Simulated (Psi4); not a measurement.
## Property calculation, with input and output: P2H4

P2H4, computed with M06-L/6-31G*, RKS (Psi4 1.11).

The geometry comes from this level: PBE0-D4/def2-TZVP.

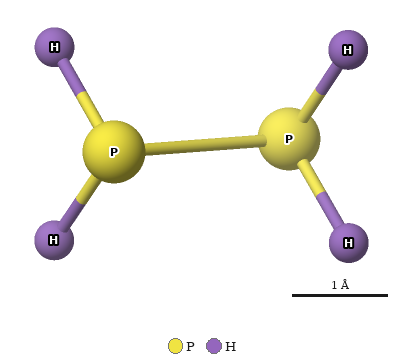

**Figure 1.** The structure (ball-and-stick view, seen at a tilt).

Input (calc.py):
```python
import psi4

psi4.set_memory(1600000000)
psi4.set_num_threads(1)
psi4.set_output_file('psi4.out', False)

molecule = psi4.geometry("""
P      0.365100    -1.048800    -0.082300
P     -0.365200     1.049100     0.078100
H     -0.497000    -1.521600     0.945000
H     -0.572100    -1.392900    -1.094900
H      0.502800     1.524600    -0.942900
H      0.566400     1.389600     1.097000
symmetry c1
""")

psi4.set_options({
    'puream': True,
    'scf_type': 'cd',
    'dft_radial_points': 99,
    'dft_spherical_points': 590,
    'cholesky_tolerance': 0.001,
})

energy_value, wavefunction = psi4.energy('m06-l/6-31G*', molecule=molecule, return_wfn=True)
psi4.oeprop(wavefunction, 'DIPOLE', 'QUADRUPOLE', 'MULLIKEN_CHARGES', 'LOWDIN_CHARGES', title='M06-L')
print(f'total energy {energy_value:.8f} hartree = {energy_value * 27.211386:.5f} eV')
```

Machine: 1 thread of Intel Xeon (Sapphire Rapids), 16 GiB of memory available, shared host.

Run as:
```bash
python calc.py
```

The program's output:
```
Psi4 1.11 release

   => Loading Basis Set <=

    Name: 6-31G*
    Role: ORBITAL
    Keyword: BASIS

         ---------------------------------------------------------
                                   SCF
                              RKS Reference
                        1 Threads,   1525 MiB Core
         ---------------------------------------------------------

  ==> Geometry <==

    Molecular point group: c1
    Full point group: C1

    Geometry (in Angstrom), charge = 0, multiplicity = 1:

       Center              X                  Y                   Z               Mass
    ------------   -----------------  -----------------  -----------------  -----------------
         P            0.365145417507    -1.048936252521    -0.080392464712    30.973761998420
         P           -0.365154582493     1.048963747479     0.080007535288    30.973761998420
         H           -0.496954582493    -1.521736252521     0.946907535288     1.007825032230
         H           -0.572054582493    -1.393036252521    -1.092992464712     1.007825032230
         H            0.502845417507     1.524463747479    -0.940992464712     1.007825032230
         H            0.566445417507     1.389463747479     1.098907535288     1.007825032230

  Running in c1 symmetry.

  Rotational constants: A =      2.15258  B =      0.19476  C =      0.19342 [cm^-1]
  Rotational constants: A =  64532.86850  B =   5838.88252  C =   5798.62070 [MHz]
  Nuclear repulsion =   88.619053933149516

  Charge       = 0
  Multiplicity = 1
  Electrons    = 34
  Nalpha       = 17
  Nbeta        = 17

  ==> Algorithm <==

  SCF Algorithm Type is CD.
  DIIS enabled.
  MOM disabled.
  Fractional occupation disabled.
  Guess Type is SAD.
  Energy threshold   = 1.00e-06
  Density threshold  = 1.00e-06
  Integral threshold = 1.00e-12

  ==> Primary Basis <==

  Basis Set: 6-31G*
    Blend: 6-31G*
    Number of shells: 24
    Number of basis functions: 44
    Number of Cartesian functions: 46
    Spherical Harmonics?: true
    Max angular momentum: 2

  ==> DFT Potential <==

   => LibXC <=

    Version 7.1.2

   => Composite Functional: M06-L <=

    M06-L Meta-GGA XC Functional

    Deriv               =              1
    GGA                 =           TRUE
    Meta                =           TRUE

    Exchange Hybrid     =          FALSE
    MP2 Hybrid          =          FALSE

   => Exchange Functionals <=

    1.0000   XC_MGGA_X_M06_L

   => Correlation Functionals <=

    1.0000   XC_MGGA_C_M06_L

   => LibXC Density Thresholds  <==

    XC_MGGA_C_M06_L:  1.00E-12
    XC_MGGA_X_M06_L:  1.00E-15

   => Molecular Quadrature <=

    Radial Scheme          =       TREUTLER
    Pruning Scheme         =           NONE
    Nuclear Scheme         =       TREUTLER

    Blocking Scheme        =         OCTREE
    BS radius alpha        =              1
    Pruning alpha          =              1
    Radial Points          =             99
    Spherical Points       =            590
    Total Points           =         333062
    Total Blocks           =           2419
    Max Points             =            256
    Max Functions          =             43
    Weights Tolerance      =       1.00E-15

  ==> Integral Setup <==

  ==> CDJK: Cholesky-decomposed J/K Matrices <==

    J tasked:                     Yes
    K tasked:                      No
    wK tasked:                     No
    Integrals threads:              1
    Memory [MiB]:                 205
    Algorithm:                   Core
    Integral Cache:              NONE
    Schwarz Cutoff:             1E-12
    Cholesky tolerance:      1.00E-03
    No. Cholesky vectors:         139

  Cached 100.0% of DFT collocation blocks in 0.917 [GiB].

  Minimum eigenvalue in the overlap matrix is 6.1198245482E-03.
  Reciprocal condition number of the overlap matrix is 1.4904573908E-03.
    Using symmetric orthogonalization.

  ==> Pre-Iterations <==

  SCF Guess: Superposition of Atomic Densities via on-the-fly atomic UHF (no occupation information).

   -------------------------
    Irrep   Nso     Nmo
   -------------------------
     A         44      44
   -------------------------
    Total      44      44
   -------------------------

  ==> Iterations <==

                        Total Energy        Delta E     RMS |[F,P]|

   @RKS iter SAD:  -684.74531117483741   -6.84745e+02   0.00000e+00
   @RKS iter   1:  -684.99990379877852   -2.54593e-01   5.89345e-03 ADIIS/DIIS
   @RKS iter   2:  -685.00957805499957   -9.67426e-03   5.52237e-03 ADIIS/DIIS
   @RKS iter   3:  -685.05133890322111   -4.17608e-02   5.35484e-04 ADIIS/DIIS
   @RKS iter   4:  -685.05176858036521   -4.29677e-04   1.20200e-04 ADIIS/DIIS
   @RKS iter   5:  -685.05178913804559   -2.05577e-05   2.06537e-05 DIIS
   @RKS iter   6:  -685.05178975689080   -6.18845e-07   3.54291e-06 DIIS
   @RKS iter   7:  -685.05178977443541   -1.75446e-08   4.09983e-07 DIIS
  Energy and wave function converged.

  ==> Post-Iterations <==

   Electrons on quadrature grid:
      Ntotal   =   33.9999999788 ; deviation = -2.122e-08

    Orbital Energies [Eh]
    ---------------------

    Doubly Occupied:

       1A    -76.752728     2A    -76.752694     3A     -6.515611
       4A     -6.515581     5A     -4.625712     6A     -4.625548
       7A     -4.625531     8A     -4.625471     9A     -4.620889
      10A     -4.620830    11A     -0.656164    12A     -0.559654
      13A     -0.391046    14A     -0.346720    15A     -0.325696
      16A     -0.302965    17A     -0.221239

    Virtual:

      18A     -0.023249    19A      0.007243    20A      0.011307
      21A      0.044149    22A      0.097330    23A      0.254768
      24A      0.289195    25A      0.311711    26A      0.315675
      27A      0.331772    28A      0.356422    29A      0.496917
      30A      0.501904    31A      0.537417    32A      0.621690
      33A      0.626031    34A      0.642420    35A      0.660822
      36A      0.675774    37A      0.698081    38A      0.782714
      39A      0.803271    40A      0.887753    41A      1.008311
      42A      1.139393    43A      1.168025    44A      1.193806

    Final Occupation by Irrep:
              A
    DOCC [    17 ]
    NA   [    17 ]
    NB   [    17 ]

  @RKS Final Energy:  -685.05178977443541

   => Energetics <=

    Nuclear Repulsion Energy =             88.6190539331495160
    One-Electron Energy =               -1122.9146799223328799
    Two-Electron Energy =                 397.2252644158819521
    DFT Exchange-Correlation Energy =     -47.9814282011338946
    Empirical Dispersion Energy =           0.0000000000000000
    VV10 Nonlocal Energy =                  0.0000000000000000
    Total Energy =                       -685.0517897744354059

Computation Completed

Properties will be evaluated at   0.000000,   0.000000,   0.000000 [a0]

Properties computed using the SCF density matrix

 Multipole Moments:

 ------------------------------------------------------------------------------------
     Multipole            Electronic (a.u.)      Nuclear  (a.u.)        Total (a.u.)
 ------------------------------------------------------------------------------------

 L = 1.  Multiply by 2.5417464519 to convert [e a0] to [Debye]
 Dipole X            :         -0.0001980            0.0002725            0.0000745
 Dipole Y            :          0.0007935           -0.0008175           -0.0000240
 Dipole Z            :         -0.0098488            0.0114446            0.0015958
 Magnitude           :                                                    0.0015977

 ------------------------------------------------------------------------------------

	total time  =          7 seconds =       0.12 minutes

Properties will be evaluated at   0.000000,   0.000000,   0.000000 [a0]

Properties computed using the M06-L density matrix

 Multipole Moments:

 ------------------------------------------------------------------------------------
     Multipole            Electronic (a.u.)      Nuclear  (a.u.)        Total (a.u.)
 ------------------------------------------------------------------------------------

 L = 1.  Multiply by 2.5417464519 to convert [e a0] to [Debye]
 Dipole X            :         -0.0001980            0.0002725            0.0000745
 Dipole Y            :          0.0007935           -0.0008175           -0.0000240
 Dipole Z            :         -0.0098488            0.0114446            0.0015958
 Magnitude           :                                                    0.0015977

 L = 2.  Multiply by 1.3450342976 to convert [e a0^2] to [Debye ang]
 Quadrupole XX       :        -42.3146941           18.3836986          -23.9309956
 Quadrupole XY       :         32.2715762          -29.9397047            2.3318715
 Quadrupole XZ       :          2.3303380           -2.0518345            0.2785036
 Quadrupole YY       :       -169.8756267          148.2695887          -21.6060380
 Quadrupole YZ       :         -9.8053974            9.6339884           -0.1714091
 Quadrupole ZZ       :        -35.8473139           15.6315982          -20.2157157
 Traceless XX        :         40.3645174          -42.3779299           -2.0134125
 Traceless YY        :        -87.1964151           87.5079602            0.3115451
 Traceless ZZ        :         46.8318977          -45.1300303            1.7018674

 ------------------------------------------------------------------------------------
  Mulliken Charges: (a.u.)
   Center  Symbol    Alpha    Beta     Spin     Total
       1     P     7.53749  7.53749  0.00000 -0.07498
       2     P     7.53746  7.53746  0.00000 -0.07491
       3     H     0.48130  0.48130  0.00000  0.03740
       4     H     0.48123  0.48123  0.00000  0.03755
       5     H     0.48126  0.48126  0.00000  0.03747
       6     H     0.48126  0.48126  0.00000  0.03748

   Total alpha = 17.00000, Total beta = 17.00000, Total charge =  0.00000

  Lowdin Charges: (a.u.)
   Center  Symbol    Alpha    Beta     Spin     Total
       1     P     7.53063  7.53063  0.00000 -0.06127
       2     P     7.53062  7.53062  0.00000 -0.06124
       3     H     0.48466  0.48466  0.00000  0.03067
       4     H     0.48471  0.48471  0.00000  0.03058
       5     H     0.48469  0.48469  0.00000  0.03062
       6     H     0.48468  0.48468  0.00000  0.03063

  Total alpha = 17.00000, Total beta = 17.00000, Total charge =  0.00000
```

Standard output:
```
total energy -685.05178977 hartree = -18641.20868 eV
```

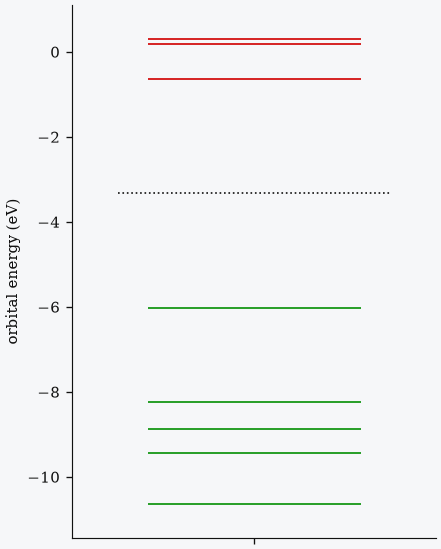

**Figure 2.** Orbital energies near the frontier; the dotted line parts filled from empty levels, and levels within 0.02 eV of each other stand side by side. Highest filled −6.02 eV, lowest empty −0.63 eV, 5.39 eV apart.

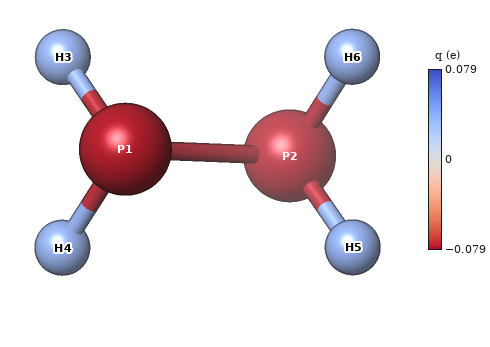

**Figure 3.** Mulliken charges, as the colour of each atom (ball-and-stick view, seen on its broad side; atoms are numbered from 1 in the order of the input). By element: P −0.07 and H +0.04 e.

Key numbers:

```json
{"quantity": "outcome", "value": "converged"}
{"quantity": "total energy", "value": "−685.051790 hartree"}
{"quantity": "basis functions", "value": "44"}
{"quantity": "HOMO", "value": "−6.02 eV"}
{"quantity": "LUMO", "value": "−0.63 eV"}
{"quantity": "dipole moment", "value": "0.00 D"}
{"quantity": "wall time", "value": "8.1 s"}
{"quantity": "peak memory", "value": "1.2 GiB"}
```
